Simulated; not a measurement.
## Electronic structure of C₂H₅ClOSi in real space

```yaml
atoms:
  - { symbol: O, position_ang: [-1.7321, 1.6691, 0.3926] }
  - { symbol: C, position_ang: [-0.7788, 0.7485, 0.5097] }
  - { symbol: Cl, position_ang: [-0.3648, 0.4169, 2.1744] }
  - { symbol: C, position_ang: [-0.2098, 0.1519, -0.5247] }
  - { symbol: Si, position_ang: [1.1299, -1.1520, -0.5872] }
  - { symbol: H, position_ang: [-2.0206, 1.9858, 1.2348] }
  - { symbol: H, position_ang: [-0.6054, 0.4952, -1.4769] }
  - { symbol: H, position_ang: [1.6090, -1.5227, 0.7604] }
  - { symbol: H, position_ang: [2.2719, -0.6442, -1.3859] }
  - { symbol: H, position_ang: [0.6096, -2.3631, -1.2673] }
```

The calculation used an electronic-structure code, RHF/def2-SVP.

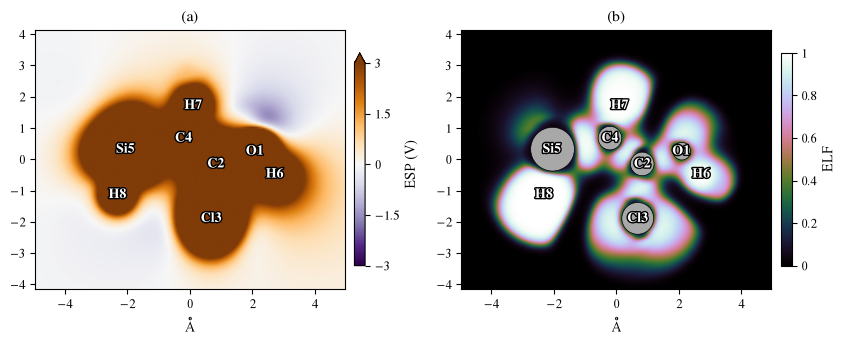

Figure 1. (a) electrostatic potential; (b) electron localisation function on the plane of atoms C2, C4 and H7. Grey discs cover the atomic cores in the ELF map.

### What do the fields say about this system?

- The section cuts through O, C, Cl, Si and H sites.
- C–C (1.32 Å): the ELF peaks at about 0.95 between the atoms; a multiple bond.
- C–O (1.33 Å): the ELF peaks at about 0.90 between the atoms, as expected for a polar covalent bond.
- C–Cl (1.75 Å): the ELF peaks at about 0.95 between the atoms (a covalent bond).
- C–Si (1.87 Å): the ELF peaks at about 1 between the atoms, as expected for a shared electron pair.
- O–H (0.94 Å): the ELF climbs to about 1 towards the hydrogen, as it does in any bond to H; a covalent bond by its length.
- The ELF also peaks beside Cl3 and O1, away from the bonds: lone-pair regions.
- In this plane, outside the dense part of the molecule, the potential is most negative (−1.5 V) near O1.

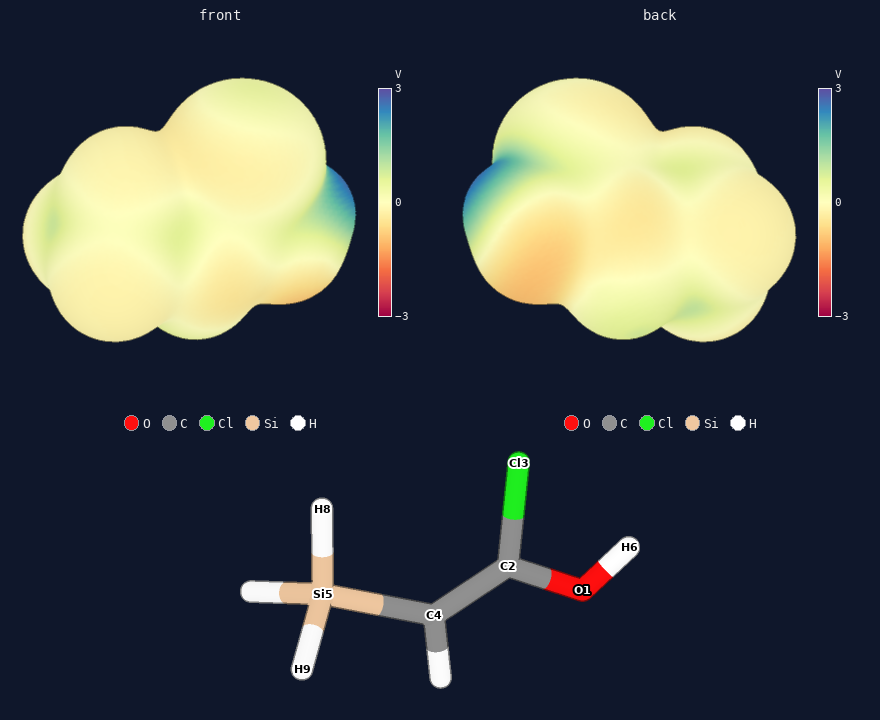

Figure 2. The molecular electrostatic potential painted on the density surface at 0.001 e/bohr³, seen from the front and from behind; red is negative and blue positive. The bare structure is drawn below in the same view.

### Where is the surface potential most negative and most positive?

The most negative region (about −0.9 V) lies over O1, the most positive (about +2.5 V) over H6. Cl3 shows a σ-hole: about +0.4 V at the tip opposite its bond, against about 0.0 V on its flanks.

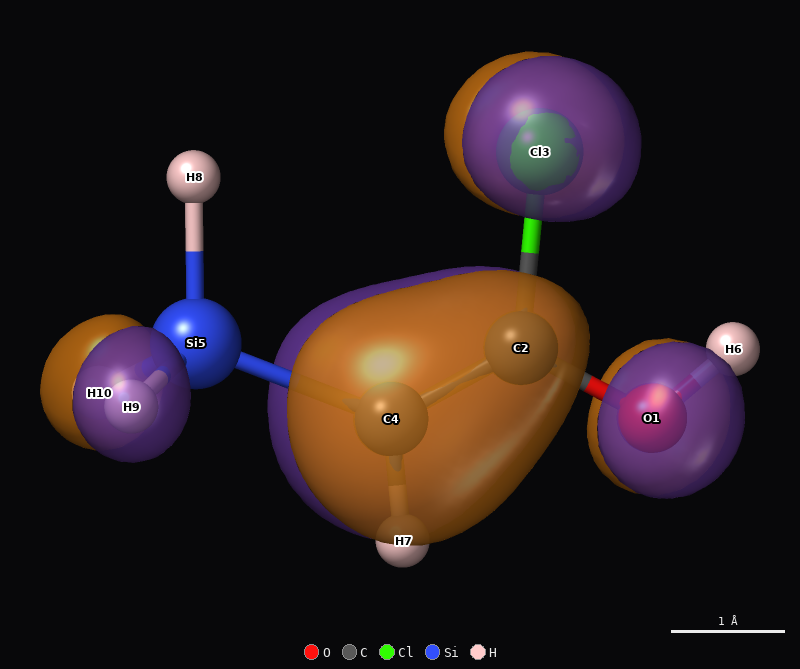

Figure 3. The HOMO at ±0.1 Å⁻³ᐟ² (orange and purple are the two phases), seen across its widest extent.

### Where does this orbital lie, and at what energy?

By Hirshfeld shares it lies mainly on C4 (about 40 %), C2 (about 25 %), Cl3 (about 10 %) and O1 (about 10 %). Its energy is −9.69 eV.

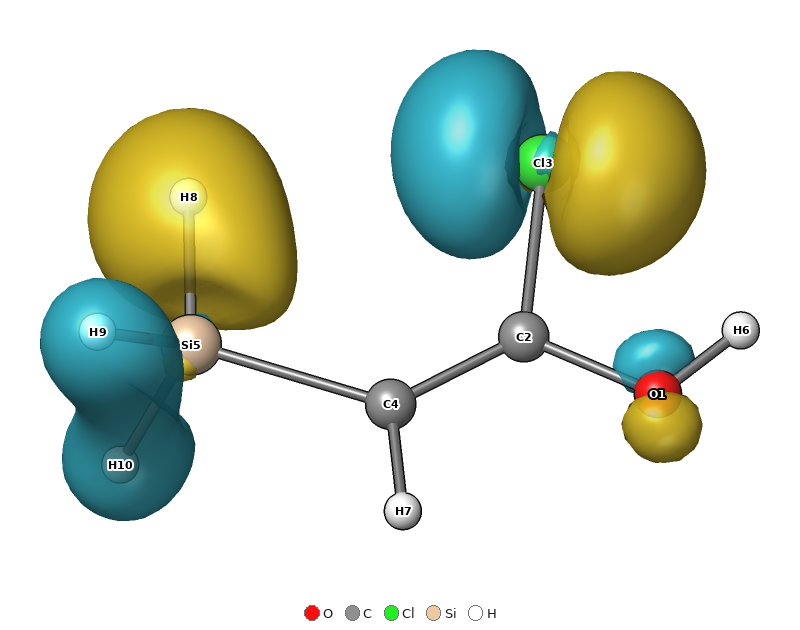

Figure 4. The HOMO−1 at ±0.15 Å⁻³ᐟ² (yellow and cyan are the two phases), seen at a tilt.

### What is the character of this orbital?

It lies mainly on Cl3 (about 45 %), Si5 (about 20 %) and H8 (about 20 %). Its energy is −12.72 eV.

The run behind this (10 atoms in its input) took 16 s (wall time) on one thread of Arm Neoverse V2, with a peak memory of 0.2 GiB. Launch command: `dft run input.yaml --threads 1 --pin off --max-ram 2048MiB --backend cpu --events-out ev --progress --plain --runs-dir out`. The host was shared with other jobs. The program was a development build.
